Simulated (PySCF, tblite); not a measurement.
# CH₂BrF: metal-cation adducts

Wanted: metal-cation adducts for CH₂BrF (`FCBr`).

Computed with tblite 0.8.0 and PySCF 2.14.0 and routines of our own; the level stands in each step. Atoms count from 0.

## 1. The starting structure

5 atoms, charge 0, multiplicity 1; geometry from: start built from the parent or by distance geometry.

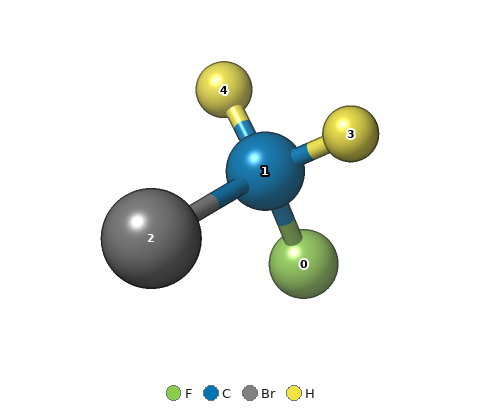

The starting geometry (fluorine green, carbon blue, bromine grey, hydrogen yellow).

## 2. Geometry optimisation with GFN2-xTB

Job settings and geometry (Å):

```
{"job": {"kind": "relax", "xc": "GFN2-xTB", "basis": "xTB"}, "charge": 0, "multiplicity": 1}
F     -0.747100     1.149000    -0.131500
C     -0.139400    -0.047200    -0.030200
Br     1.802900     0.159100    -0.037900
H     -0.418600    -0.490000     0.951400
H     -0.480600    -0.765200    -0.786200
```

Launch:

```console
OMP_NUM_THREADS=1 python redox_run.py task.json out
```

One launch serves the whole session: the jobs run in the order shown.

Log:

```text
step      E/eV     max force
  0    -325.43914    1.145
  1    -325.46172    0.535
  2    -325.47733    0.551
  3    -325.48715    0.432
  4    -325.49120    0.140
  5    -325.49184    0.071
  6    -325.49212    0.047
  7    -325.49234    0.062
  8    -325.49254    0.048
  9    -325.49262    0.022
 10    -325.49264    0.014
 11    -325.49265    0.009
```

Along the way:

| step | energy from step 0 (eV) | largest force (eV/Å) |
| --- | --- | --- |
| 0 | 0.0000 | 1.1447 |
| 1 | -0.0226 | 0.5347 |
| 2 | -0.0382 | 0.5506 |
| 3 | -0.0480 | 0.4321 |
| 4 | -0.0521 | 0.1396 |
| 5 | -0.0527 | 0.0710 |
| 6 | -0.0530 | 0.0473 |
| 7 | -0.0532 | 0.0624 |
| 8 | -0.0534 | 0.0477 |
| 9 | -0.0535 | 0.0219 |
| 10 | -0.0535 | 0.0143 |
| 11 | -0.0535 | 0.0088 |

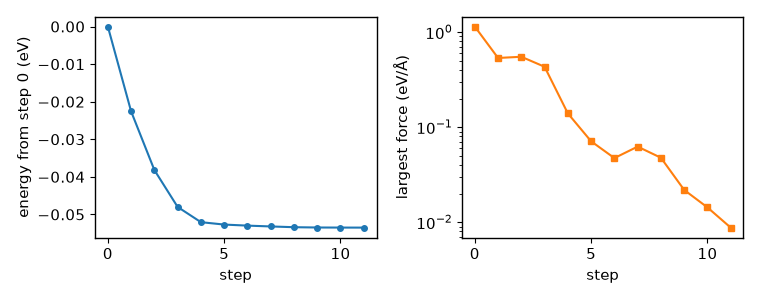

Energy and force, step by step.

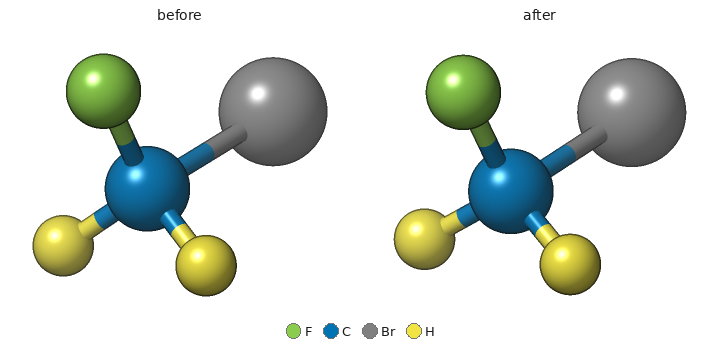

Before and after, at one scale.

Close pairs (by a distance rule), those that changed most:

| bond | before (Å) | after (Å) | change (Å) |
| --- | --- | --- | --- |
| C1–H3 | 1.112 | 1.093 | -0.020 |
| C1–Br2 | 1.953 | 1.947 | -0.007 |
| C1–H4 | 1.097 | 1.093 | -0.004 |
| F0–C1 | 1.346 | 1.344 | -0.002 |

The next job starts from the end point, and lists it.

## 3. Vibrational analysis with GFN2-xTB

Job settings and geometry (Å):

```
{"job": {"kind": "ir", "xc": "GFN2-xTB", "basis": "xTB"}, "charge": 0, "multiplicity": 1}
F     -0.750404     1.125595    -0.148456
C     -0.151422    -0.067189     0.005112
Br     1.782738     0.144601    -0.056404
H     -0.416696    -0.475081     0.983492
H     -0.446971    -0.722222    -0.818115
```

Log:

```text
mode    cm-1     km/mol
  1     286.5     18.10
  2     582.6      1.49
  3     903.4      2.29
  4    1071.9    155.57
  5    1186.1      3.76
  6    1246.0     79.53
  7    1395.0      0.08
  8    2961.3      7.84
  9    2970.6      1.19
ZPE 75.384  H(298)-E 87.210  G(298)-E 4.531 kJ/mol  S 277.31 J/(mol K)
```

The strongest bands and the atoms that carry them (share of the mass-weighted mode):

| cm⁻¹ | km/mol | atoms |
| --- | --- | --- |
| 286 | 18.1 | F0 65 %, Br2 23 %, C1 11 % |
| 583 | 1.5 | C1 77 % |
| 903 | 2.3 | H3 37 %, H4 37 %, C1 24 % |
| 1072 | 155.6 | C1 54 %, F0 42 % |
| 1186 | 3.8 | H3 46 %, H4 46 % |
| 1246 | 79.5 | H4 44 %, H3 44 %, C1 10 % |
| 2961 | 7.8 | H4 52 %, H3 44 % |
| 2971 | 1.2 | H3 49 %, H4 41 % |

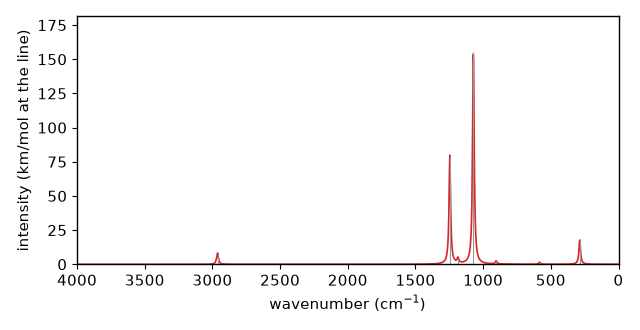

The infrared spectrum from these modes, unscaled. Lines are broadened to a width of 14 cm⁻¹ (Lorentzian).

## 4. Optimising the geometry at PBE0-D3(BJ)/def2-SVP

Job settings and geometry (Å):

```
{"job": {"xc": "PBE0", "basis": "def2-SVP", "d3": "d3bj", "grid": 1, "kind": "geom"}, "charge": 0, "multiplicity": 1}
F     -0.750404     1.125595    -0.148456
C     -0.151422    -0.067189     0.005112
Br     1.782738     0.144601    -0.056404
H     -0.416696    -0.475081     0.983492
H     -0.446971    -0.722222    -0.818115
```

Log:

```text
step   0  E = -2712.43584659  max force = 0.009560
step   1  E = -2712.43301403  max force = 0.013865
step   2  E = -2712.43529299  max force = 0.006128
step   3  E = -2712.43605497  max force = 0.004792
step   4  E = -2712.43600440  max force = 0.004518
step   5  E = -2712.43618334  max force = 0.000804
step   6  E = -2712.43619145  max force = 0.000229
optimisation converged
```

Wall time 8.8 s (1 thread of Arm Neoverse V2, shared host).

Along the way: (the energy doesn't fall at every step)

| step | energy from step 0 (eV) | largest force component (eV/Å) |
| --- | --- | --- |
| 0 | 0.0000 | 0.4916 |
| 1 | 0.0771 | 0.7130 |
| 2 | 0.0151 | 0.3151 |
| 3 | -0.0057 | 0.2464 |
| 4 | -0.0043 | 0.2323 |
| 5 | -0.0092 | 0.0413 |
| 6 | -0.0094 | 0.0118 |

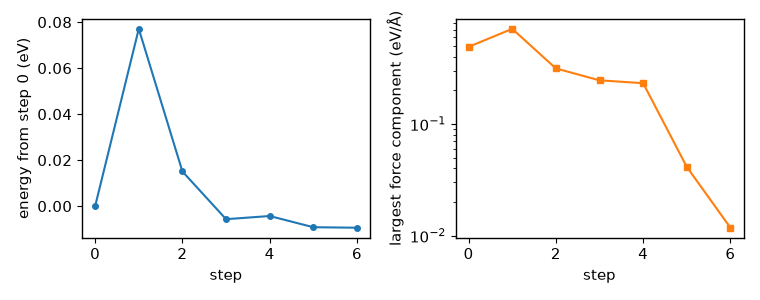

Energy and force, step by step.

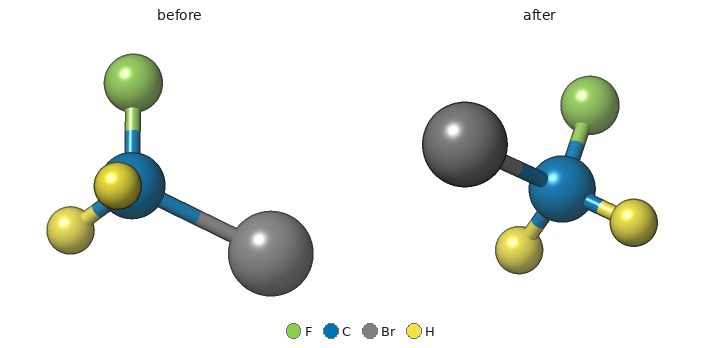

Before and after, at one scale.

Distances of close pairs at the start and the end, largest changes first:

| bond | before (Å) | after (Å) | change (Å) |
| --- | --- | --- | --- |
| C1–Br2 | 1.947 | 1.938 | -0.009 |
| C1–H3 | 1.093 | 1.099 | +0.006 |
| C1–H4 | 1.093 | 1.099 | +0.006 |
| F0–C1 | 1.344 | 1.342 | -0.002 |

The final coordinates are the input of the step that follows.

| at the end point | value |
| --- | --- |
| point group (found at 0.08 Å tolerance) | Cs |
| rotational constants (GHz, main isotopes) | 41.032, 3.746, 3.513 |
| dipole moment (D) | 1.77 |

## 5. Harmonic vibrations (CH₂BrF): PBE0-D3(BJ)/def2-SVP

Job settings and geometry (Å):

```
{"job": {"xc": "PBE0", "basis": "def2-SVP", "d3": "d3bj", "grid": 2, "kind": "hessian"}, "charge": 0, "multiplicity": 1}
F     -0.019713     1.268969    -0.543910
C      0.143505     0.013064    -0.100025
Br    -1.320120    -0.519799     1.052774
H      0.150940    -0.691973    -0.942851
H      1.059117    -0.063703     0.502263
```

Log:

```text
coarse grid: 22760 points
cycle   1  E = -2712.3911963414  dE = -8.502e-01  |g| = 4.879e-01  |ddm| = 2.139e+00
cycle   2  E = -2712.3419593432  dE =  4.924e-02  |g| = 7.205e-01  |ddm| = 8.286e-01
cycle   3  E = -2712.4360527425  dE = -9.409e-02  |g| = 2.816e-02  |ddm| = 4.906e-01
cycle   4  E = -2712.4361866966  dE = -1.340e-04  |g| = 4.036e-03  |ddm| = 2.658e-02
cycle   5  E = -2712.4361895672  dE = -2.871e-06  |g| = 2.962e-03  |ddm| = 9.421e-03
final grid: 46632 points
cycle   6  E = -2712.4361905537  dE =  1.226e-06  |g| = 3.840e-03  |ddm| = 7.050e-03
cycle   7  E = -2712.4361880785  dE =  2.475e-06  |g| = 5.069e-03  |ddm| = 8.877e-03
cycle   8  E = -2712.4361936574  dE = -5.579e-06  |g| = 1.993e-04  |ddm| = 4.999e-03
cycle   9  E = -2712.4361936650  dE = -7.583e-09  |g| = 2.836e-05  |ddm| = 1.767e-04
cycle  10  E = -2712.4361936652  dE = -1.846e-10  |g| = 7.399e-06  |ddm| = 2.639e-05
cycle  11  E = -2712.4361936652  dE = -1.819e-12  |g| = 5.609e-07  |ddm| = 5.986e-06
converged SCF energy = -2712.4361936652

mode    cm-1
  1     318.4
  2     657.1
  3     941.0
  4    1163.5
  5    1255.0
  6    1334.2
  7    1489.2
  8    3104.7
  9    3196.1
ZPE 80.504  H(298)-E 92.055  G(298)-E 9.845 kJ/mol  S 275.73 J/(mol K)
```

Wall time 23 s (1 thread of Arm Neoverse V2, shared host); peak memory 0.82 GiB.

Zero-point energy 80.50 kJ/mol (xTB gave 75.38).

## 6. Single point (CH2BrF): wB97X-D3(BJ)/def2-TZVP

Geometry: PBE0-D3(BJ)/def2-SVP.

Job settings and geometry (Å):

```
{"job": {"kind": "sp", "xc": "wB97X", "basis": "def2-TZVP", "d3": "d3bj", "grid": 2}, "charge": 0, "multiplicity": 1}
F     -0.019713     1.268969    -0.543910
C      0.143505     0.013064    -0.100025
Br    -1.320120    -0.519799     1.052774
H      0.150940    -0.691973    -0.942851
H      1.059117    -0.063703     0.502263
```

Log:

```text
coarse grid: 22760 points
cycle   1  E = -2713.2190018512  dE = -7.926e-01  |g| = 6.319e-01  |ddm| = 1.646e+00
cycle   2  E = -2713.2222914921  dE = -3.290e-03  |g| = 6.778e-01  |ddm| = 6.386e-01
cycle   3  E = -2713.2965546090  dE = -7.426e-02  |g| = 6.241e-02  |ddm| = 2.878e-01
cycle   4  E = -2713.2970364815  dE = -4.819e-04  |g| = 2.043e-02  |ddm| = 3.936e-02
cycle   5  E = -2713.2971336840  dE = -9.720e-05  |g| = 6.549e-03  |ddm| = 1.770e-02
cycle   6  E = -2713.2971470403  dE = -1.336e-05  |g| = 1.912e-03  |ddm| = 6.591e-03
cycle   7  E = -2713.2971488046  dE = -1.764e-06  |g| = 5.921e-04  |ddm| = 3.004e-03
final grid: 46632 points
cycle   8  E = -2713.2971520968  dE = -1.408e-07  |g| = 4.188e-04  |ddm| = 1.004e-03
cycle   9  E = -2713.2971521220  dE = -2.518e-08  |g| = 3.576e-04  |ddm| = 4.767e-04
cycle  10  E = -2713.2971521365  dE = -1.448e-08  |g| = 4.514e-05  |ddm| = 1.842e-04
cycle  11  E = -2713.2971521384  dE = -1.894e-09  |g| = 3.300e-05  |ddm| = 1.170e-04
converged SCF energy = -2713.2971521384
```

Wall time 2.6 s (1 thread of Arm Neoverse V2, shared host); peak memory 0.49 GiB.

## 7. Optimising the geometry with GFN2-xTB

This step treats CH₂AgBrF+, `FCBr.[Ag+]`.

Job settings and geometry (Å):

```
{"job": {"kind": "relax", "xc": "GFN2-xTB", "basis": "xTB"}, "charge": 1, "multiplicity": 1}
F     -0.003500     1.262900    -0.549200
C      0.132800     0.021700    -0.123000
Br    -1.302700    -0.527400     1.056000
H      0.148400    -0.677400    -0.963500
H      1.055900    -0.067500     0.513600
Ag    -0.209500     3.172500    -1.467400
```

Log:

```text
step      E/eV     max force
  0    -418.51317    3.699
  1    -418.66216    0.993
  2    -418.69590    0.824
  3    -418.74416    0.397
  4    -418.75368    0.401
  5    -418.76348    0.256
  6    -418.76755    0.213
  7    -418.77018    0.244
  8    -418.77280    0.176
  9    -418.77424    0.122
 10    -418.77509    0.139
 11    -418.77598    0.160
 12    -418.77738    0.156
 13    -418.77973    0.237
 14    -418.78337    0.264
 15    -418.78800    0.239
 16    -418.79284    0.250
 17    -418.79851    0.320
 18    -418.80763    0.471
 19    -418.82554    0.766
 20    -418.86200    1.234
 21    -418.90009    1.739
 22    -418.92626    2.121
 23    -418.97347    2.167
 24    -419.01896    2.088
 25    -419.08591    1.907
 26    -419.22039    1.642
 27    -419.33207    1.408
 28    -419.47959    0.709
 29    -419.53564    0.643
 30    -419.55261    0.624
 31    -419.56928    0.404
 32    -419.57653    0.216
 33    -419.57935    0.158
 34    -419.58111    0.117
 35    -419.58176    0.088
 36    -419.58217    0.050
 37    -419.58238    0.035
 38    -419.58248    0.031
 39    -419.58257    0.029
 40    -419.58268    0.028
 41    -419.58279    0.028
 42    -419.58287    0.029
 43    -419.58294    0.033
 44    -419.58305    0.045
 45    -419.58326    0.055
 46    -419.58365    0.070
 47    -419.58413    0.078
 48    -419.58450    0.050
 49    -419.58464    0.024
 50    -419.58468    0.016
 51    -419.58470    0.011
 52    -419.58471    0.006
```

Step by step: (not every step is listed)

| step | energy from step 0 (eV) | largest force (eV/Å) |
| --- | --- | --- |
| 0 | 0.0000 | 3.6993 |
| 1 | -0.1490 | 0.9925 |
| 2 | -0.1827 | 0.8239 |
| 3 | -0.2310 | 0.3975 |
| 4 | -0.2405 | 0.4013 |
| 5 | -0.2503 | 0.2559 |
| 6 | -0.2544 | 0.2133 |
| 7 | -0.2570 | 0.2441 |
| 8 | -0.2596 | 0.1761 |
| 11 | -0.2628 | 0.1595 |
| 14 | -0.2702 | 0.2643 |
| 17 | -0.2853 | 0.3204 |
| 20 | -0.3488 | 1.2335 |
| 23 | -0.4603 | 2.1668 |
| 26 | -0.7072 | 1.6425 |
| 29 | -1.0225 | 0.6426 |
| 32 | -1.0634 | 0.2163 |
| 35 | -1.0686 | 0.0875 |
| 38 | -1.0693 | 0.0310 |
| 41 | -1.0696 | 0.0275 |
| 44 | -1.0699 | 0.0448 |
| 47 | -1.0710 | 0.0776 |
| 48 | -1.0713 | 0.0501 |
| 49 | -1.0715 | 0.0239 |
| 50 | -1.0715 | 0.0156 |
| 51 | -1.0715 | 0.0108 |
| 52 | -1.0715 | 0.0060 |

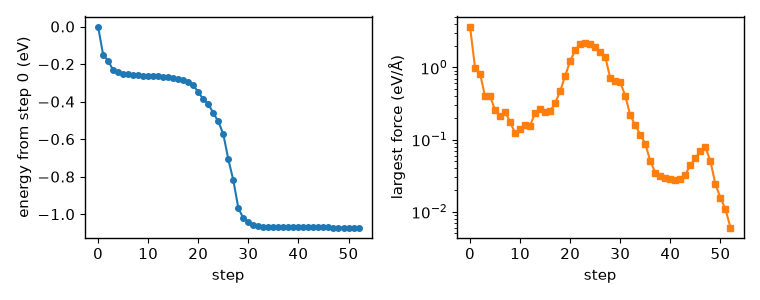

Energy and force, step by step.

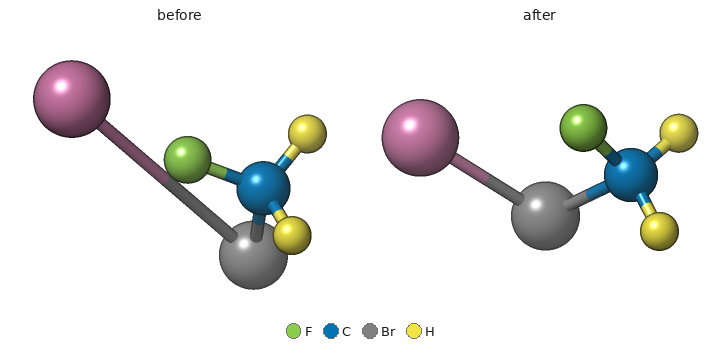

The geometry before (left) and after (right).

Close pairs (by a distance rule), those that changed most:

| bond | before (Å) | after (Å) | change (Å) |
| --- | --- | --- | --- |
| Br2–Ag5 | 4.610 | 2.587 | -2.023 |
| F0–Ag5 | 2.129 | 2.693 | +0.564 |
| C1–Br2 | 1.937 | 1.983 | +0.046 |
| F0–C1 | 1.319 | 1.352 | +0.033 |
| C1–H4 | 1.125 | 1.094 | -0.031 |
| C1–H3 | 1.093 | 1.094 | +0.001 |

The next job starts from the end point, and lists it.

## 8. Infrared spectrum with GFN2-xTB

Job settings and geometry (Å):

```
{"job": {"kind": "ir", "xc": "GFN2-xTB", "basis": "xTB"}, "charge": 1, "multiplicity": 1}
F      0.760874     0.980848    -0.989127
C      0.347891    -0.051951    -0.219812
Br    -1.352273     0.575012     0.584687
H      0.145277    -0.926708    -0.844792
H      1.073179    -0.235747     0.578154
Ag    -1.153479     2.843319    -0.642599
```

Log:

```text
mode    cm-1     km/mol
  1      96.6     25.95
  2     100.0      2.66
  3     141.5      1.51
  4     311.8     20.33
  5     549.7      5.99
  6     879.7      0.79
  7    1036.8    126.83
  8    1114.5      2.78
  9    1189.1     24.86
 10    1353.8      8.29
 11    2938.6      5.42
 12    2959.8     17.76
ZPE 75.795  H(298)-E 93.245  G(298)-E -8.771 kJ/mol  S 342.16 J/(mol K)
```

The strongest bands and the atoms that carry them (share of the mass-weighted mode):

| cm⁻¹ | km/mol | atoms |
| --- | --- | --- |
| 97 | 25.9 | C1 32 %, F0 30 %, H3 16 %, H4 16 % |
| 312 | 20.3 | F0 61 %, Br2 26 %, C1 11 % |
| 550 | 6.0 | C1 75 % |
| 1037 | 126.8 | C1 53 %, F0 41 % |
| 1189 | 24.9 | H4 44 %, H3 44 %, C1 10 % |
| 1354 | 8.3 | H4 46 %, H3 46 % |
| 2939 | 5.4 | H3 51 %, H4 45 % |
| 2960 | 17.8 | H4 48 %, H3 42 % |

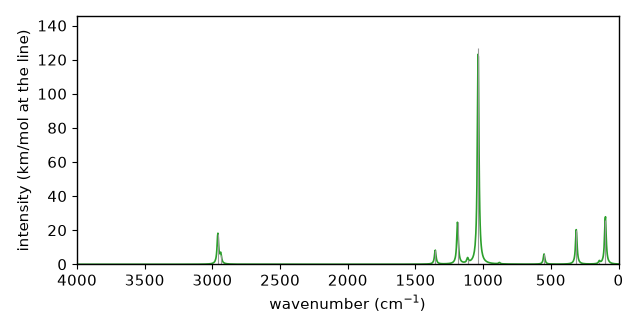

The infrared spectrum from these modes, unscaled. Lines are broadened to a width of 14 cm⁻¹ (Lorentzian).

(Continued in part 2 of 4.)
